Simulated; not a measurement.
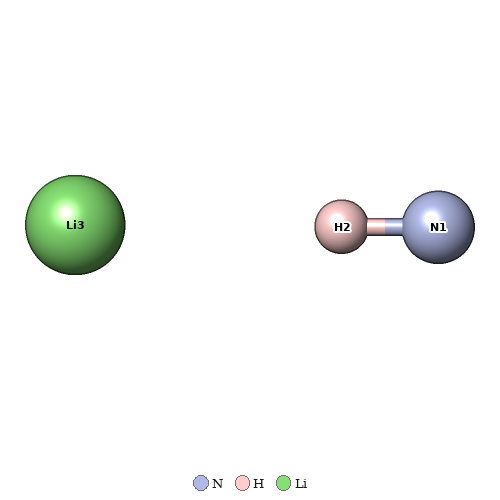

The system is N + HLi, spin multiplicity 4; the picture shows the reference structure. Coordinates scanned: (1) distance N1–H2; (2) distance H2–Li3. Nothing is relaxed (the angle N1–H2–Li3 is fixed at 180 degrees). The grid has 16 × 16 points. Points are written as (first, second). Energies: eV, counted from the lowest grid point. Computed with UKS B3LYP-D4/aug-cc-pVTZ.

Its coordinates:

```csv
atom,x (Å),y (Å),z (Å)
N,-1.0630,0.0000,0.0000
H,0.0000,0.0000,0.0000
Li,2.9320,0.0000,0.0000
```

Range: distance N1–H2 from 0.816 to 2.816 Å; distance H2–Li3 from 1.272 to 3.272 Å.

### What landscape does the calculation give?

The lowest grid point is at (1.063 Å, 2.932 Å). Some other grid points that lie below all their computed neighbours, which need not make them true minima: (1.997 Å, 1.631 Å) (1.24 eV higher). The highest grid point, (2.816 Å, 3.272 Å), lies 3.18 eV above the lowest.

```tsv
distance H2–Li3 ↓, distance N1–H2 →	0.875	1.063	1.295	1.559	1.846	2.152	2.476	2.816
3.272	0.75	0.01	0.67	1.72	2.51	2.92	3.09	3.18
2.932	0.76	0.00	0.62	1.60	2.31	2.65	2.80	2.87
2.608	0.79	0.01	0.58	1.45	2.04	2.30	2.40	2.45
2.302	0.86	0.05	0.55	1.29	1.73	1.90	1.96	2.00
2.015	1.03	0.18	0.58	1.17	1.45	1.54	1.58	1.61
1.751	1.27	0.40	0.72	1.14	1.27	1.29	1.32	1.34
1.519	1.60	0.74	1.01	1.28	1.29	1.27	1.27	1.29
1.331	2.07	1.24	1.52	1.71	1.63	1.57	1.56	1.57
```

The table holds every second grid line.

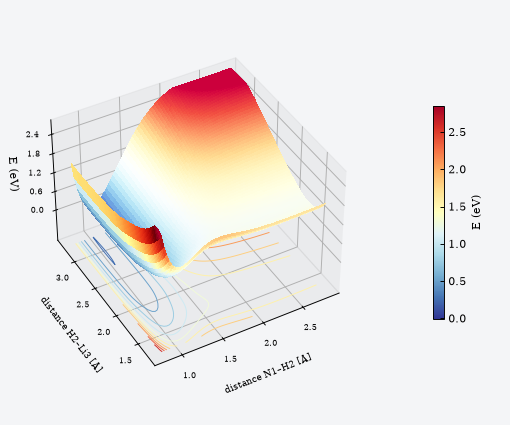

Drawn: a relief with its contours projected below, any walls above the top of the colour scale cut off. Between grid points the surface is interpolated.

Time for the 256 points that were run: 12 min on 1 thread of Arm Neoverse V2 (shared host).
